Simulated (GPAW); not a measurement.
# Band structure of TlTe

A single layer of TlTe with a hexagonal cell, 5.6 Å from its lowest to its highest nuclei, with a = 4.323 Å in the plane. These bands were taken from an LDA calculation by GPAW (a plane-wave cutoff of 450 eV). Dots are the computed points. Zero is the top of the valence band.

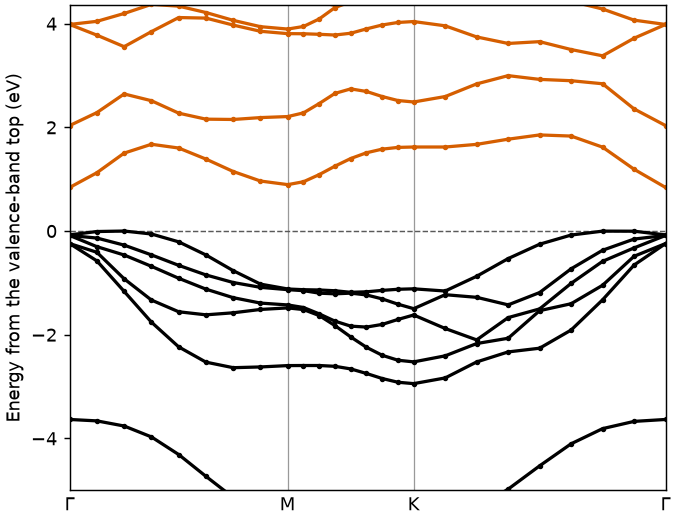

Along this path the valence-band top lies between Γ and M (about 25 % of the way from Γ) and the conduction-band bottom at Γ. That makes an indirect gap of 0.84 eV. Vertical transitions start at 0.91 eV, at Γ. Another maximum, between Γ and K (about 25 % of the way from Γ), lies only 2 meV lower. The top valence bands (5 of them) reach down to −2.9 eV. Spin–orbit coupling is left out.

```
point  highest filled (eV)  lowest empty (eV)  difference (eV)
    Γ                −0.07               0.84             0.91
    M                −1.12               0.90             2.01
    K                −1.11               1.62             2.74
```

Wall times in the study that this comes from, which may hold more runs than are used here (GPAW, LDA, TlTe, 4 atoms, cutoff 450 eV), all on 4 MPI ranks of Arm Neoverse V2, shared host:

| run | k-mesh | wall time |
| --- | --- | --- |
| SCF | 9×9×1 | 11 s |
| bands | – | 19 s |

Each time is that of one step. Some steps read the files of earlier runs, which need not all be listed here.
